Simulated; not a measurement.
## Single-point calculation, with input and output: In

The run: single-point calculation of In (Im-3m, 1 atom in the cell). Method and program: DFT, PBE, all-electron LAPW, scalar-relativistic, no spin polarisation.

It belongs to a series of runs on one base structure; here: basis error target 0.0001 eV/atom. Figures and captions count atoms from 1; the log counts them from 0 in places.

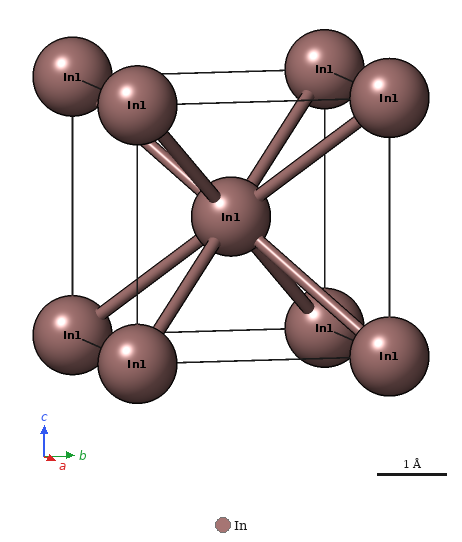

**Figure 1.** The structure (ball-and-stick view of the cell 2 times as large as that of the calculation, set on its symmetry axes, seen slightly off an axis; atoms are numbered from 1 in the order of the input). Near neighbours in the crystal (not all of them lie inside the picture): In has 8 In at 3.30 Å.

**The input**
```yaml
crystal:
  lattice:
    - [-1.9066235129, 1.9066235129, 1.9066235129]
    - [1.9066235129, -1.9066235129, 1.9066235129]
    - [1.9066235129, 1.9066235129, -1.9066235129]
  atoms:
    - { symbol: In, position: [0.0, 0.0, 0.0] }
kpoints:
  mp_grid: { grid: [15, 15, 15] }
scf:
  occupations: { method: fermi_dirac, width: 0.05 }
hamiltonian:
  xc: pbe
  pseudopotentials: { kind: all_electron, lapw: { basis_error: 0.0001 } }
output:
  forces: true
  stress: true
  eigenvalues: true
```

Hardware: 1 thread of Intel Xeon @ 2.50GHz (Skylake/Cascade Lake), 12 GiB of memory available, shared host.

Launched with:
```bash
dft run input.yaml --threads 1 --pin off --max-ram 2048MiB --backend cpu --events-out ev --progress --plain --runs-dir out
```

**What the program printed**
```
LAPW: plane waves up to 7.598 Å⁻¹, error target 1.0e-4 eV per atom; small_component_spin mean_spin; In in spheres of 1.651 Å, 21 of its electrons in bands, Dirac shells [] (how accurate: hamiltonian.pseudopotentials.lapw.basis_error, Limitations)
Engine: dft, x86_64-unknown-linux-gnu
Pseudopotentials: kind: all_electron
Pseudopotential: In, LAPW, valence charge 21, lapw/all_electron/scalar/gaussian/In, Koelling and Harmon's equation, gaussian nucleus
Functional definition: PBE
  parameter kappa = 0.804
  parameter beta = 0.06672455060314922
  exchange = pbe_x(kappa = kappa, mu = beta*pi^2/3)
  correlation = pbe_c(beta = beta)
Crystal: 1 atoms, lattice volume = 27.724 Å³
Basis set: ecut = 219.94599364563362 eV, 201 PW (Γ), exchange–correlation at level 2
Bands: 15, of which v1, the nominal top of the filled ones, is band 11 counted from 1 (10 counted from 0)
Symmetry: 48 space group operations
Space group: Im-3m (ITA 229), of the structure as read, at distance tolerance 3.0e-5 Å
k-points: 120 of 3375
Non-local potential: In, projectors of the file, none
Initial density: superposition of atomic densities (chi_scale 0.1, normalization cell)
Initial wavefunctions: plane waves of lowest kinetic energy (no species holds an atomic orbital)
Functional: x = pbe(κ = 0.804, μ = 0.2195149727645171), c = pbe(β = 0.06672455060314922)
iter 1 solved again at ethr=2.96e-5 eV; its pass at ethr=1.00e-1 eV (dr2=6.21e-3 eV) is discarded
SCF iter   1: F=—  HF=-160045.987301 eV  |F-HF|=—  |Δ(HF+E_count)|=         —  Δρ=5.42e-3  dr2=6.27e-3  ethr=2.96e-5  ⟨swp⟩=3.7  Hψ=13134  notcnv=0
preconditioner: auto → Kerker (q_TF=auto, 2.605 Å⁻¹)  [metal: Δε(μ)=0.006 eV  Ē_g=19.202 eV  σ=0.050 eV  W_gap=0.03  n_scr=12 (ndim 8)  ℏωp=25.4 eV  f_vac=0.000  D(μ)=0.58/eV (n_scr^D=0)]
SCF iter   2: F=—  HF=-160045.964137 eV  |F-HF|=—  |Δ(HF+E_count)|=   2.32e-2  Δρ=2.97e-3  dr2=2.26e-3  ethr=2.96e-5  ⟨swp⟩=2.0  Hψ=5166  notcnv=0
SCF iter   3: F=—  HF=-160045.962567 eV  |F-HF|=—  |Δ(HF+E_count)|=   1.57e-3  Δρ=1.97e-3  dr2=1.17e-3  ethr=1.07e-5  ⟨swp⟩=2.0  Hψ=5114  notcnv=0
SCF iter   4: F=—  HF=-160045.962376 eV  |F-HF|=—  |Δ(HF+E_count)|=   1.92e-4  Δρ=8.55e-4  dr2=2.94e-4  ethr=5.57e-6  ⟨swp⟩=2.0  Hψ=5114  notcnv=0
iter 5 solved again at ethr=1.11e-7 eV; its pass at ethr=1.40e-6 eV (dr2=2.32e-5 eV) is discarded
SCF iter   5: F=—  HF=-160045.962482 eV  |F-HF|=—  |Δ(HF+E_count)|=   1.07e-4  Δρ=2.28e-4  dr2=2.32e-5  ethr=1.11e-7  ⟨swp⟩=2.0  Hψ=8664  notcnv=0
SCF iter   6: F=—  HF=-160045.962485 eV  |F-HF|=—  |Δ(HF+E_count)|=   2.88e-6  Δρ=5.83e-5  dr2=7.00e-7  ethr=1.10e-7  ⟨swp⟩=2.0  Hψ=5112  notcnv=0
SCF iter   7: F=-160045.962486 eV  HF=-160045.962486 eV  |F-HF|=3.19e-8  |Δ(HF+E_count)|=   5.09e-7  Δρ=1.12e-5  dr2=2.46e-8  ethr=3.33e-9  ⟨swp⟩=3.0  Hψ=5284  notcnv=0
SCF 1 converged in 7 iterations: F = -160045.962486 eV  dr2 = 2.46e-8
```

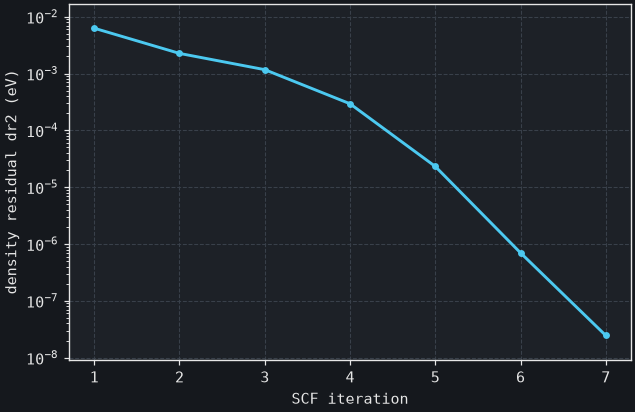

**Figure 2.** Convergence of the self-consistent field: density residual dr2 against the SCF iteration. The residual falls at every step.

```
SCF converged after 7 iterations
Free energy (F): -160045.962486 eV
Harris-Foulkes:  -160045.962486 eV  (|F-HF|=3.19e-8)
Internal energy: -160045.957767 eV  (E = F + TS)
E sigma→0 (E₀):  -160045.960126 eV
Entropy (-TS):   -0.004719 eV (-4.719 meV/atom)
Fermi energy:    12.575120 eV
--- Per-component energies (eV) ---
  E_band       = -566.465326
  E_kinetic    = 167987.064211
  E_xc         = -4352.640751
  E_electrostatic = -323680.381227  (all electrons and nuclei)
  E_smearing   = -0.004719  (= −TS)
  E_closure    = 0.000000  (closes the sum)
  E_atoms      = -160043.426162  (free atoms, spherical and without spin; not in F)
  Σ components = -160045.962486   (vs F -160045.962486, Δ=0.00e0)
  Basis errors (estimates in eV, not in F): energy 2.2e-5 per atom: plane waves 2.2e-5 (1.1e-5 summed), levels above the bands 1.1e-102, relativity 9.9e-9, radial functions 5.3e-7, core shells 6.3e-10; eigenvalues (radial functions only) 2.0e-5; not estimated: angular momenta, meshes, grids; target (lapw.basis_error) 1.0e-4; muffin-tin radii In 1.651 Å
--- Forces (eV/Å), atoms counted from 1 ---
  atom   1  In    -0.00000000     0.00000000     0.00000000
  max |Σ_I F_I| component: 4.72e-32 eV/Å
--- Stress (GPa, compression-positive) ---
        0.037808       0.000000      -0.000000
        0.000000       0.037808      -0.000000
       -0.000000      -0.000000       0.037808
  P = ⅓ Tr σ = 0.0378 GPa (0.378 kbar)
--- Band table (eV; the first three rows and the last of 120) ---
  k-point 0: bands = ["-102.8656", "-61.3422", "-61.3422", "-61.3422", "-2.0586", "-2.0586", "-2.0586", "-1.8194", "-1.8194", "3.4161", "23.0594", "23.0594", "23.0594", "25.3751", "25.3751"]
  k-point 1: bands = ["-102.8656", "-61.3425", "-61.3423", "-61.3422", "-2.0627", "-2.0545", "-2.0426", "-1.8238", "-1.8196", "3.5144", "22.0759", "22.5936", "22.8487", "24.6336", "24.9454"]
  k-point 2: bands = ["-102.8655", "-61.3432", "-61.3426", "-61.3422", "-2.0743", "-2.0448", "-1.9969", "-1.8352", "-1.8201", "3.8109", "19.9974", "21.6376", "22.2651", "23.9361", "24.2546"]
  k-point 119: bands = ["-102.8649", "-61.3473", "-61.3473", "-61.3473", "-2.1409", "-2.1372", "-1.7130", "-1.7130", "-1.7111", "12.5333", "13.8921", "13.8921", "14.2333", "17.7804", "18.1273"]
```

**Results in brief**

```csv
quantity,value
outcome,converged
space group (tolerance 0.01 Å),Im-3m (229)
electrons in bands (core shells apart),21
free energy,−160045.9625 eV
Fermi energy,12.575 eV
pressure,0.04 GPa
largest force (length of the vector),under 0.001 eV/Å
wall time,13 s
peak memory,0.4 GiB
```
